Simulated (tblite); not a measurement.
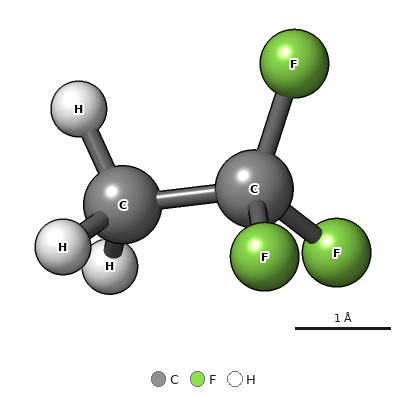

*The structure as given in the input (ball-and-stick view, seen at a tilt).*

**Run report: C2H3F3, geometry relaxation**

C2H3F3, SMILES CC(F)(F)F, computed with GFN2-xTB geometry optimisation, gas phase (tblite 0.8.0).

Input:
```
{"job": {"xc": "GFN2-xTB", "basis": "xTB", "kind": "relax"}, "charge": 0, "multiplicity": 1}
C     -0.747500     0.065200    -0.065200
C      0.700500    -0.004500    -0.026600
F      1.002000    -0.826900     1.146200
F      1.352100     1.221800     0.056800
F      1.228900    -0.729600    -1.036200
H     -1.077600     1.142400    -0.109000
H     -1.204500    -0.482400    -0.939500
H     -1.217500    -0.348300     0.875300
```

The first line tells a small driver script what to run in tblite; the rest is the geometry in Å.

Run as:
```bash
OMP_NUM_THREADS=1 python <driver script> task.json out
```

Output:
```
step      E/eV     max force
  0    -544.30674    3.417
  1    -544.62450    1.628
  2    -544.72812    1.048
  3    -544.75847    0.600
  4    -544.77380    0.279
  5    -544.77759    0.245
  6    -544.78326    0.147
  7    -544.78471    0.114
  8    -544.78681    0.100
  9    -544.78771    0.075
 10    -544.78818    0.068
 11    -544.78843    0.058
 12    -544.78873    0.052
 13    -544.78894    0.046
 14    -544.78902    0.023
 15    -544.78905    0.016
 16    -544.78907    0.014
 17    -544.78910    0.018
 18    -544.78913    0.020
 19    -544.78917    0.022
 20    -544.78923    0.033
 21    -544.78939    0.051
 22    -544.78978    0.091
 23    -544.79082    0.185
 24    -544.79154    0.336
 25    -544.79459    0.293
 26    -544.80042    0.570
 27    -544.80686    0.489
 28    -544.81495    0.316
 29    -544.81611    0.501
 30    -544.82402    0.237
 31    -544.82718    0.208
 32    -544.83451    0.427
 33    -544.84072    0.149
 34    -544.84473    0.121
 35    -544.84776    0.262
 36    -544.85012    0.066
 37    -544.85080    0.047
 38    -544.85134    0.069
 39    -544.85150    0.040
 40    -544.85161    0.021
 41    -544.85165    0.014
 42    -544.85167    0.010
 43    -544.85168    0.007
 44    -544.85168    0.003
```

Trajectory as extended XYZ (Å, eV, eV/Å), 12 frames, from step=0 to step=44:
```
8
Properties=species:S:1:pos:R:3:forces:R:3 step=0 energy=-544.30674
C    -0.7475    0.0652   -0.0652   -3.2840   0.9390  -0.0880
C     0.7005   -0.0045   -0.0266    2.0010  -1.2760   1.3410
F     1.0020   -0.8269    1.1462    0.3810   1.7070  -1.6190
F     1.3521    1.2218    0.0568   -0.7350  -2.1480   0.0370
F     1.2289   -0.7296   -1.0362    0.0350   0.8850   0.5650
H    -1.0776    1.1424   -0.1090    0.2750  -0.9820  -0.1260
H    -1.2045   -0.4824   -0.9395    0.6830   0.5640   0.8570
H    -1.2175   -0.3483    0.8753    0.6430   0.3110  -0.9670
8
Properties=species:S:1:pos:R:3:forces:R:3 step=4 energy=-544.77380
C    -0.8024    0.0851   -0.0623   -0.1670  -0.0010   0.0070
C     0.6938   -0.0522    0.0118    0.2630  -0.0650  -0.0290
F     1.0485   -0.7520    1.0999    0.2420   0.0240   0.1360
F     1.3307    1.1262    0.0726   -0.0040   0.0400   0.1260
F     1.2398   -0.6989   -1.0288   -0.1070  -0.0480  -0.1160
H    -1.0800    1.1323   -0.1226   -0.0150   0.0290  -0.0890
H    -1.1843   -0.4616   -0.9174   -0.0370   0.0270  -0.0780
H    -1.2100   -0.3412    0.8484   -0.1760  -0.0070   0.0440
8
Properties=species:S:1:pos:R:3:forces:R:3 step=8 energy=-544.78681
C    -0.8073    0.0812   -0.0585    0.0680  -0.0220   0.0200
C     0.7041   -0.0598    0.0184   -0.0920   0.0380   0.0100
F     1.0898   -0.7446    1.1076    0.0260  -0.0420  -0.0560
F     1.3308    1.1251    0.0886   -0.0130  -0.0050  -0.0440
F     1.2243   -0.7021   -1.0405   -0.0410   0.0470   0.0770
H    -1.0798    1.1315   -0.1368    0.0520  -0.0420  -0.0020
H    -1.1877   -0.4550   -0.9249    0.0460   0.0000   0.0350
H    -1.2380   -0.3386    0.8479   -0.0470   0.0270  -0.0400
8
Properties=species:S:1:pos:R:3:forces:R:3 step=12 energy=-544.78873
C    -0.8053    0.0791   -0.0549   -0.0290   0.0120   0.0060
C     0.7010   -0.0583    0.0229    0.0340  -0.0210   0.0140
F     1.1000   -0.7492    1.1030   -0.0140   0.0000   0.0080
F     1.3279    1.1266    0.0859   -0.0170   0.0140   0.0050
F     1.2165   -0.6979   -1.0373    0.0080  -0.0080  -0.0510
H    -1.0722    1.1284   -0.1398    0.0090   0.0310   0.0000
H    -1.1807   -0.4559   -0.9228    0.0270  -0.0280  -0.0050
H    -1.2510   -0.3352    0.8447   -0.0170   0.0000   0.0220
8
Properties=species:S:1:pos:R:3:forces:R:3 step=16 energy=-544.78907
C    -0.8063    0.0794   -0.0534    0.0070  -0.0030  -0.0030
C     0.7014   -0.0596    0.0237   -0.0090   0.0040  -0.0080
F     1.1012   -0.7506    1.1026   -0.0010  -0.0040  -0.0040
F     1.3251    1.1274    0.0861    0.0000  -0.0050   0.0100
F     1.2152   -0.6966   -1.0406   -0.0040   0.0090   0.0040
H    -1.0692    1.1304   -0.1406    0.0010  -0.0090  -0.0050
H    -1.1756   -0.4592   -0.9220   -0.0010  -0.0050   0.0060
H    -1.2557   -0.3335    0.8459    0.0060   0.0130   0.0000
8
Properties=species:S:1:pos:R:3:forces:R:3 step=20 energy=-544.78923
C    -0.8053    0.0786   -0.0538   -0.0210   0.0090   0.0020
C     0.7007   -0.0596    0.0228    0.0120  -0.0020   0.0210
F     1.1000   -0.7535    1.1001    0.0080  -0.0210  -0.0050
F     1.3238    1.1271    0.0919    0.0100   0.0050  -0.0050
F     1.2137   -0.6926   -1.0436    0.0150   0.0090   0.0000
H    -1.0677    1.1287   -0.1445   -0.0080   0.0190  -0.0260
H    -1.1740   -0.4647   -0.9192   -0.0170  -0.0090  -0.0010
H    -1.2551   -0.3263    0.8482    0.0020  -0.0110   0.0140
8
Properties=species:S:1:pos:R:3:forces:R:3 step=24 energy=-544.79154
C    -0.8087    0.0728   -0.0599   -0.0710   0.0630   0.1450
C     0.6916   -0.0572    0.0243    0.2190  -0.0740   0.0800
F     1.0956   -0.8412    1.0416   -0.0660   0.0110  -0.1040
F     1.3149    1.1195    0.2038   -0.0580  -0.0220  -0.0230
F     1.2050   -0.5928   -1.0919    0.1320  -0.0030  -0.0440
H    -1.0528    1.1135   -0.2650   -0.0750  -0.0860  -0.1430
H    -1.1720   -0.5814   -0.8581   -0.0380   0.1810   0.2810
H    -1.2374   -0.1955    0.9069   -0.0420  -0.0700  -0.1920
8
Properties=species:S:1:pos:R:3:forces:R:3 step=28 energy=-544.81495
C    -0.8107    0.0806   -0.0536    0.2260  -0.0260  -0.0250
C     0.7005   -0.0593    0.0321   -0.1630   0.0660  -0.2620
F     1.0917   -0.9244    0.9762   -0.0270  -0.0090   0.0160
F     1.3118    1.1059    0.3011   -0.0400  -0.0640   0.0420
F     1.2241   -0.5001   -1.1258    0.0390   0.0360   0.0450
H    -1.0611    1.0826   -0.4013    0.0310  -0.0990   0.0730
H    -1.1982   -0.6512   -0.7631    0.0410   0.0330   0.1490
H    -1.2219   -0.0964    0.9362   -0.1070   0.0620  -0.0390
8
Properties=species:S:1:pos:R:3:forces:R:3 step=32 energy=-544.83451
C    -0.8003    0.0851   -0.0506   -0.3120  -0.0110  -0.1170
C     0.6980   -0.0568    0.0186    0.1380  -0.0190   0.0540
F     1.0666   -1.0411    0.8629    0.0210   0.1840  -0.1680
F     1.2936    1.0710    0.4546   -0.0430  -0.2530  -0.0850
F     1.2517   -0.3504   -1.1756   -0.1120   0.1040   0.2750
H    -1.0539    1.0159   -0.5773    0.0740  -0.3350   0.2550
H    -1.2119   -0.7692   -0.5993    0.1000   0.2070   0.1220
H    -1.2076    0.0832    0.9685    0.1340   0.1240  -0.3370
8
Properties=species:S:1:pos:R:3:forces:R:3 step=36 energy=-544.85012
C    -0.8049    0.0794   -0.0531    0.0460  -0.0100   0.0290
C     0.6963   -0.0568    0.0214   -0.0050  -0.0320   0.0130
F     1.0758   -1.0755    0.8065    0.0040  -0.0430   0.0500
F     1.2888    1.0421    0.5142   -0.0290   0.0010  -0.0100
F     1.2527   -0.2835   -1.1789   -0.0320   0.0410  -0.0200
H    -1.0468    0.9661   -0.6314   -0.0340   0.0020  -0.0240
H    -1.2186   -0.8054   -0.5302    0.0130   0.0180  -0.0160
H    -1.2070    0.1712    0.9533    0.0370   0.0220  -0.0210
8
Properties=species:S:1:pos:R:3:forces:R:3 step=40 energy=-544.85161
C    -0.8031    0.0783   -0.0532   -0.0040   0.0050   0.0020
C     0.6966   -0.0595    0.0227   -0.0070   0.0050  -0.0040
F     1.0764   -1.1021    0.7772    0.0000  -0.0030  -0.0030
F     1.2830    1.0257    0.5516   -0.0080   0.0010   0.0050
F     1.2539   -0.2399   -1.1849   -0.0050  -0.0090   0.0020
H    -1.0484    0.9370   -0.6721    0.0000  -0.0020  -0.0150
H    -1.2233   -0.8250   -0.4877    0.0140   0.0060  -0.0060
H    -1.1990    0.2232    0.9481    0.0100  -0.0030   0.0180
8
Properties=species:S:1:pos:R:3:forces:R:3 step=44 energy=-544.85168
C    -0.8033    0.0790   -0.0530    0.0000   0.0010   0.0010
C     0.6960   -0.0593    0.0225    0.0010   0.0010   0.0020
F     1.0751   -1.1021    0.7774   -0.0010   0.0010  -0.0030
F     1.2820    1.0259    0.5517    0.0010   0.0000   0.0010
F     1.2533   -0.2412   -1.1848   -0.0010  -0.0020   0.0010
H    -1.0489    0.9372   -0.6728   -0.0010  -0.0010   0.0010
H    -1.2215   -0.8242   -0.4892    0.0010   0.0010   0.0010
H    -1.1966    0.2223    0.9499    0.0000  -0.0010  -0.0030
```

Results in brief:

- outcome: converged
- total energy: −544.8517 eV
- hardware: 1 CPU thread, shared host
- peak memory: 0.18 GiB

Timing: the GFN2-xTB geometry optimisation behind this (8 atoms in its input) took 0.19 s of wall time on one thread of Intel Xeon at 2.8 GHz. The machine was shared with other jobs, which can slow a run.
